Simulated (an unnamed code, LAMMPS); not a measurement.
# A ladder of settings on ionic liquid ethylpyridinium formate at 400 K (176 atoms), part 3 of 3

One fixed geometry of ionic liquid ethylpyridinium formate at 400 K (176 atoms) is solved on a ladder of settings. A setting counts as converged where the r.m.s. difference of forces stays under 1 % of the r.m.s. force.

unnamed code; Kohn-Sham DFT, PBE+D4, PAW (set soft_2), plane waves.

The cell: 64 C, 8 N, 88 H and 16 O. The network of contacts between molecules at the start is that of the classical potential that made the cell. The density was typed from a rule of thumb and may lie off the real one at this temperature. The Brillouin zone is sampled at Γ only, in a cell whose shortest periodic width is 12 Å.

So far. Step 7 (Functional RPBE+D4): Forces differ from the reference by 91 meV/Å r.m.s., 9.0 % of their size; the pressure by +0.57 GPa and the gap by -0.051 eV. Step 8 (Other settings): Forces differ from the reference by 0.01 meV/Å r.m.s., 0.001 % of their size, well within a tolerance of 1 %.

### Step 10. The reference in detail

With the settings judged, the reference run is read for its physics.

Neighbours are counted within 1.34 Å (H-C), 1.85 Å (C-C), 1.68 Å (C-O), 1.79 Å (C-N).

Length of the force by element and coordination:

```
element  coordination  atoms  mean length of the force (eV/Å)  spread  least  most
      C           all     64                             2.11   0.957  0.431  5.35
      C             3     48                             2.20    1.00  0.431  5.35
      C             4     16                             1.83   0.736  0.864  3.06
      H           all     88                             1.07   0.540  0.160  2.60
      N           all      8                             1.83   0.724   1.05  3.28
      O           all     16                             1.29   0.650  0.603  2.96
```

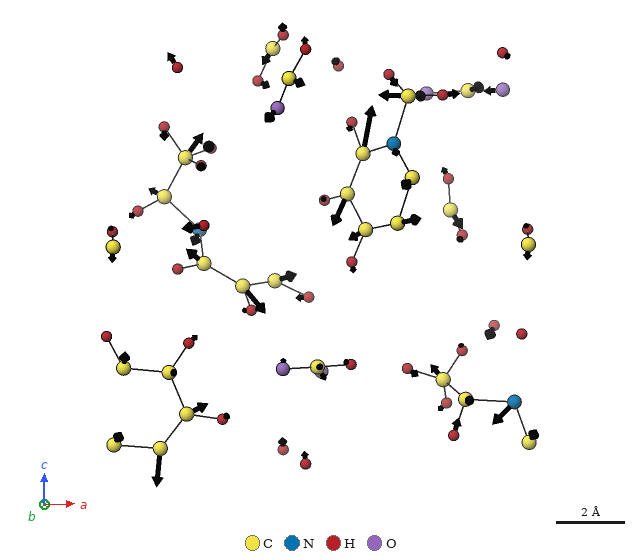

Forces as arrows; the longest in the cell is 5.35 eV/Å. Drawn is a slice 4 Å thick, seen along the normal of the ac plane. Bonds to atoms that aren't drawn are left out.

Löwdin charges by element and coordination (they lack the spilled electrons, 0.038 e an atom on average):

```
element  coordination  atoms  mean charge (e)  spread   least    most
      C           all     64           -0.047   0.228  -0.477   0.438
      C             3     48           0.0375    0.18  -0.124   0.438
      C             4     16           -0.300   0.156  -0.477  -0.115
      H           all     88            0.201  0.0529  0.0044   0.258
      N           all      8            0.113  0.0107  0.0935   0.129
      O           all     16           -0.551  0.0115  -0.581  -0.535
```

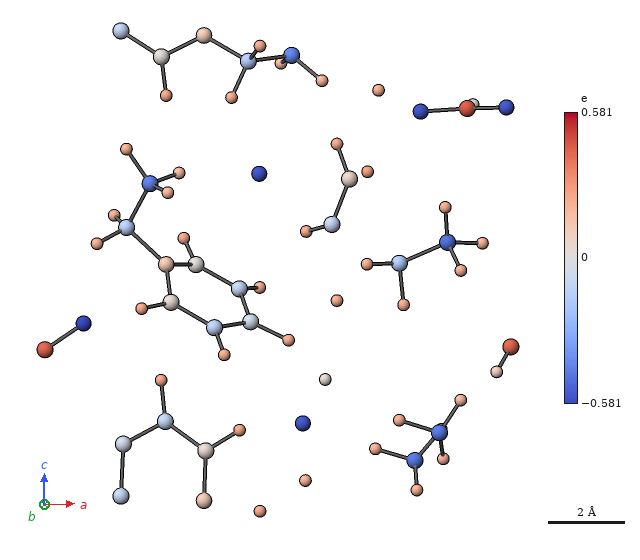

Atoms coloured by Löwdin charge. Drawn is a slice 4 Å thick, seen along the normal of the ac plane. Bonds to atoms that aren't drawn are left out.

States in the cell by windows of 1 eV, zero at the Fermi level; the larger projections on atomic orbitals stand beside the total:

```
from (eV)  to (eV)  total   C p   H s   O p  C s  N p
      -18      -17   15.7   3.4   1.3   0.0  9.2  0.9
      -17      -16   15.1   1.8   1.5   0.0  8.8  2.7
      -16      -15   16.8   1.8   3.1   0.0  9.4  2.0
      -15      -14    0.2   0.0   0.0   0.0  0.1  0.0
      -14      -13   12.6   4.8   1.5   0.0  3.8  2.3
      -13      -12   20.6   7.5   3.2   0.0  6.9  2.3
      -12      -11   14.8   5.1   3.4   0.0  4.4  1.4
      -11      -10    7.1   3.9   1.8   0.0  0.7  0.4
      -10       -9   29.7  17.7   4.7   0.9  2.9  2.2
       -9       -8   39.0  17.2   8.4   2.3  4.1  4.4
       -8       -7   40.7  24.5   8.6   0.4  1.3  4.8
       -7       -6   33.6  17.9   6.3   6.4  0.3  0.5
       -6       -5   71.5  37.1  11.9  16.4  0.5  1.7
       -5       -4   42.3  23.3   9.2   6.1  0.2  2.6
       -4       -3   24.1  20.7   1.2   0.4  0.1  1.6
       -3       -2    0.0   0.0   0.0   0.0  0.0  0.0
       -2       -1   32.1   0.6   1.4  29.4  0.1  0.0
       -1        0   15.9   0.4   1.8  13.3  0.1  0.0
        0        1   10.3   7.3   0.2   0.1  0.1  2.3
        1        2   18.6  16.0   0.2   0.2  0.1  1.3
        2        3    3.3   2.9   0.1   0.0  0.0  0.0
        3        4   15.4   3.4   4.9   1.4  1.6  0.1
        4        5   41.8  12.7   9.4   4.0  3.5  0.5
```

Between -23 and -18 eV lie 48 more states.

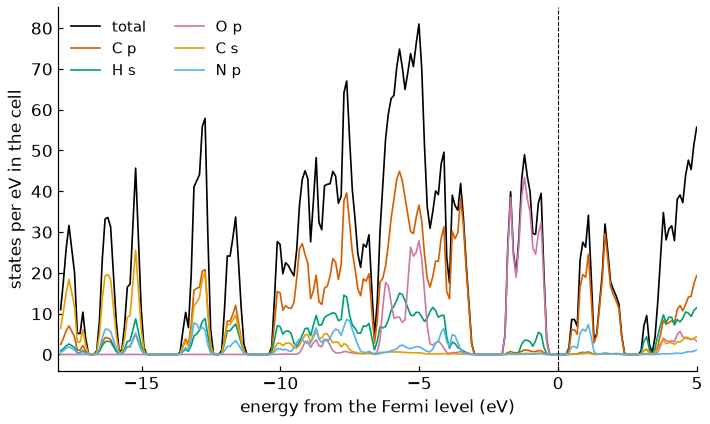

Total and projected density of states, with the broadening of the input.

The levels nearest the highest filled one (over half full), pooled over k-points and spins:

```
level less the highest filled one (eV)  occupation
                                -0.271           2
                                -0.174           2
                                -0.141           2
                               -0.0901           2
                               -0.0708           2
                                     0           2
                                  1.07           0
                                  1.33           0
                                  1.38           0
                                  1.42           0
                                  1.56           0
                                  1.59           0
```

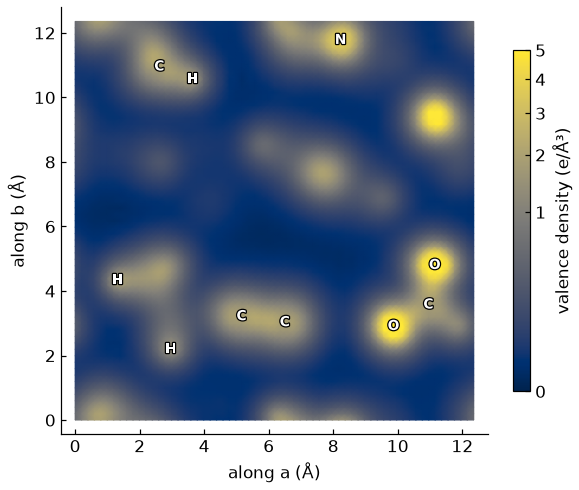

Valence density in the ab plane at fractional z = 0.210, with atoms of C and H and N and O within 0.2 Å of it. It is the smooth field of the valence electrons, not physical close to the nuclei. The map starts off the cell's origin, so that atoms lie inside it. The colour scale is stretched toward low values.

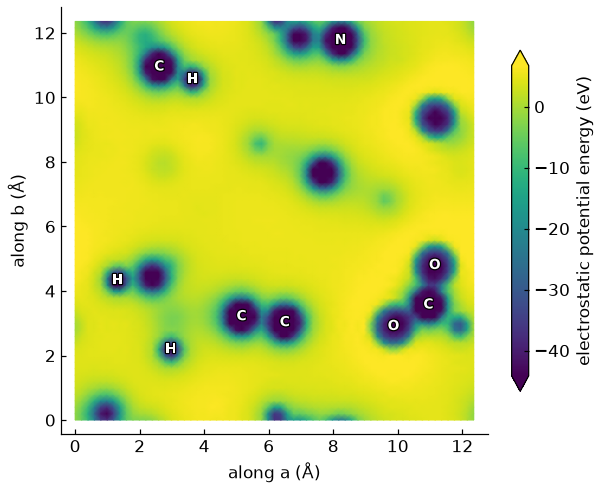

Electrostatic potential energy in the ab plane at fractional z = 0.210, with atoms of C and H and N and O within 0.2 Å of it. With pseudopotentials it is smooth inside the atoms' cores, unlike the true potential. The map starts off the cell's origin, so that atoms lie inside it.

Mean Löwdin charges: C -0.05, H +0.20, N +0.11, O -0.55 e (they miss 1.4 % of the electrons, so they add up to more than the cell's charge). The largest share in the top eV of filled states is O p (89 % of the projected weight), and in the lowest eV of empty states C p (76 % of the projected weight).

### Step 11. Structure statistics

These statistics describe the geometry on which the runs were made.

Density 1.08 g/cm³, 10.72 Å³ an atom.

g(r), total and by pair (bins of 0.2 Å):

```
r (Å)  total   H-H   H-C   H-O   H-N   C-C   C-O
 1.00   1.92  0.00  5.25  0.00  0.00  0.00  0.00
 1.20   2.14  0.00  4.46  0.00  0.00  0.23  7.45
 1.40   1.42  0.00  0.00  0.00  0.00  6.31  0.00
 1.60   0.25  0.42  0.00  0.00  0.00  0.94  0.00
 1.80   0.35  1.38  0.00  0.00  0.00  0.00  0.00
 2.00   0.70  0.30  0.66  1.95  4.61  0.00  0.00
 2.20   1.31  0.82  2.25  0.23  3.26  0.14  0.00
 2.40   1.13  1.45  0.23  1.02  0.54  2.88  0.00
 2.60   0.87  1.50  0.59  1.95  1.11  0.26  0.00
 2.80   0.75  1.01  0.49  1.81  0.41  0.58  0.09
 3.00   0.68  0.99  0.65  0.83  0.36  0.28  0.98
 3.20   0.90  0.80  1.30  1.11  0.40  0.22  1.02
 3.40   1.06  0.80  1.46  0.69  2.15  0.38  1.64
 3.60   0.91  0.90  0.96  0.99  0.33  0.82  1.75
 3.80   1.10  1.02  1.08  1.14  1.24  1.38  1.37
 4.00   1.03  0.83  1.00  1.69  0.81  1.15  1.10
 4.20   1.02  1.26  0.78  1.03  0.86  1.23  1.29
 4.40   1.03  0.80  1.15  1.27  0.82  1.11  1.21
 4.60   1.09  1.04  1.06  1.13  0.96  1.32  1.25
 4.80   0.93  0.97  0.88  0.72  0.98  0.95  1.18
 5.00   1.04  0.96  1.05  1.15  0.94  1.04  1.17
 5.20   1.02  1.01  0.96  0.97  1.06  1.07  1.25
 5.40   1.05  1.11  1.07  1.04  0.88  0.88  1.33
 5.60   1.01  1.01  1.01  1.00  1.02  1.06  0.79
 5.80   1.01  1.12  1.00  0.95  1.14  0.82  0.90
 6.00   0.98  1.01  1.02  0.86  1.00  1.00  0.84
```

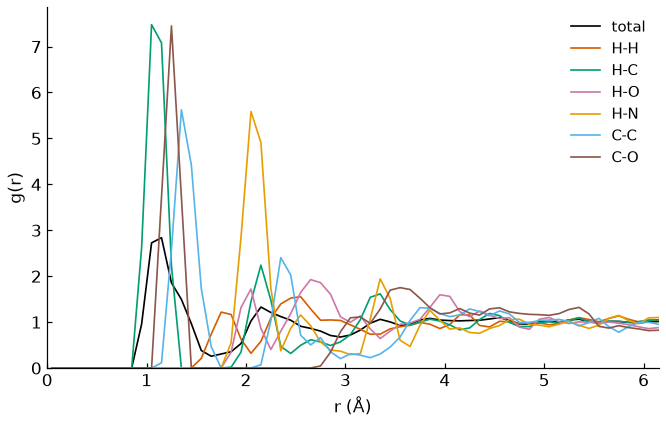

Pair distribution functions, lightly smoothed.

Bonds by pair of elements; cutoffs follow the first minimum of g(r), held within bounds set by covalent radii, and pairs that aren't listed don't count as bonded:

```
pair A-B  cutoff (Å)  bonds  mean length (Å)  spread (Å)  shortest (Å)  B about A  A about B
     H-C        1.34     88              1.1       0.036          1.03          1       1.38
     C-C        1.85     40             1.40       0.064          1.30       1.25       1.25
     C-O        1.68     16             1.25       0.014          1.23       0.25          1
     C-N        1.79     24             1.39       0.069          1.30      0.375          3
```

How many atoms have how many bonded neighbours:

```
element  mean   1   3   4
      C  3.25   0  48  16
      H     1  88   0   0
      N     3   0   8   0
      O     1  16   0   0
```

Rings of the network by King's shortest-path rule, up to 12 atoms, one path for each pair of neighbours; H, halogens, alkali and alkaline-earth atoms are left out, and the last column divides by all other atoms, bonded or not:

```
ring size (atoms)  rings  per network atom
                6      8             0.091
```

Counting bonds as in the table, 75 % of C atoms have 3, all H atoms have 1, all N atoms have 3 and all O atoms have 1 bonded neighbour. All rings counted have 6 atoms.

A closer look about C130, which bears the longest force: 9 atoms, nearest first, numbered in the order of the input, with positions taken from that point.

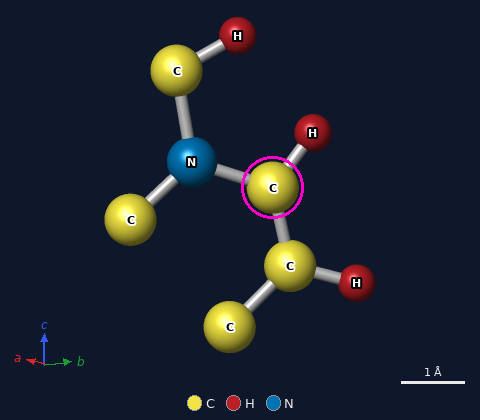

The atoms of the table, within 2.5 Å (arrows a, b, c point along x, y, z); some may hide others; the central atom is ringed.

```
atom      x      y      z  distance (Å)  bonds  Löwdin charge (e)     Fx     Fy  Fz (eV/Å)
C130   0.00   0.00   0.00          0.00      3               0.06   0.89  -1.09       5.16
H140  -0.29   0.57   0.88          1.09      1               0.23  -0.18   0.35      -0.62
C131  -0.46   0.07  -1.21          1.30      3              -0.09  -1.33   1.91      -3.37
N129   0.84  -1.01   0.37          1.37      3               0.11   0.25   0.56      -0.90
H141  -1.08   0.94  -1.47          2.05      1               0.23  -0.10  -0.51       0.13
C132   0.02  -0.77  -2.20          2.33      3              -0.07  -1.34   0.67      -0.88
C134   1.33  -1.86  -0.56          2.36      3               0.01  -0.75   1.65      -1.14
C128   1.27  -1.06   1.80          2.44      4              -0.16  -2.80  -0.31       0.15
H138   0.75  -0.23   2.37          2.50      1               0.21   0.63  -0.79      -0.93
```

The column of bonds counts only the pairs H-C within 1.34 Å, C-C within 1.85 Å, C-O within 1.68 Å, C-N within 1.79 Å; other neighbours, such as metal atoms beside each other in a compound, aren't counted, and periodic images can show an atom twice.

### Step 12. Outcome

```
free energy per atom                             : -168.2249 eV/atom
pressure                                         : 1.446 GPa
r.m.s. force component                           : 1.005 eV/Å
gap (highest filled to lowest empty level) : 1.071 eV
wall time of the 6 DFT runs                      : 96 s
```

In words: No finished run tests a higher cutoff or a denser k-mesh on its own, so convergence there is open. Of the numerical variants, basis.xc_grid = 3, scf.mixing.algorithm = "msr1", scf.mixing.beta = 0.1 and scf.mixing.ndim = 4 (0.001 %) stays within 1 % of the reference; cutoff 250 eV (21 %) lies over 1 %. Among the changes of functional, dispersion, potentials or spin set against this reference, rPW86 exchange with PBE correlation+rVV10 moves the forces most, by 100 meV/Å r.m.s. (9.9 %).

The highest filled and lowest empty levels differ by 1.07 eV (at Γ alone); a semilocal functional tends to put such gaps too low. In a disordered cell it changes from sample to sample and from frame to frame. Counting bonds as in the table, 75 % of C atoms have 3, all H atoms have 1, all N atoms have 3 and all O atoms have 1 bonded neighbour.

What to keep in mind: The force components of 1.0 eV/Å r.m.s. come partly from thermal motion and partly from the difference between the classical potential and DFT, above all in bond lengths inside molecules. The stress is far from hydrostatic: its diagonal is 2.7, -0.6, 2.2 GPa, compression counted positive. The pressure of a single frame lacks the kinetic term.

Measured cost of this study's runs, whether or not they are used above (H11C8NO2, 176 atoms), on shared hosts:

| program | run | level | k-mesh | cutoff | hardware | runs | wall time |
| --- | --- | --- | --- | --- | --- | --- | --- |
| unnamed code | SCF and DOS | PBE+D4 | 1×1×1 | 420 eV | 8 threads of Intel Xeon 6975P-C (Granite Rapids) | 2 | 12 s each |
| unnamed code | SCF and DOS | PBE+D4 | 1×1×1 | 930 eV | 8 threads of Intel Xeon 6975P-C (Granite Rapids) | 1 | 37 s |
| unnamed code | SCF and DOS (altered settings) | PBE+D4 | 1×1×1 | 250 eV | 8 threads of Intel Xeon 6975P-C (Granite Rapids) | 1 | 6.5 s |
| unnamed code | SCF and DOS | – | 1×1×1 | 420 eV | 8 threads of Intel Xeon 6975P-C (Granite Rapids) | 1 | 17 s |
| unnamed code | SCF and DOS | RPBE+D4 | 1×1×1 | 420 eV | 8 threads of Intel Xeon 6975P-C (Granite Rapids) | 1 | 10 s |

[Logs are printed without paths, hosts, clocks, repeated set-up lines and the standing remarks that a program may print on its own settings, such as how far it seeks lower states.]

[Hosts, paths, dates, database ids (printed as entryN), source tags and the programs' standing remarks are cut or masked in the printed files.]
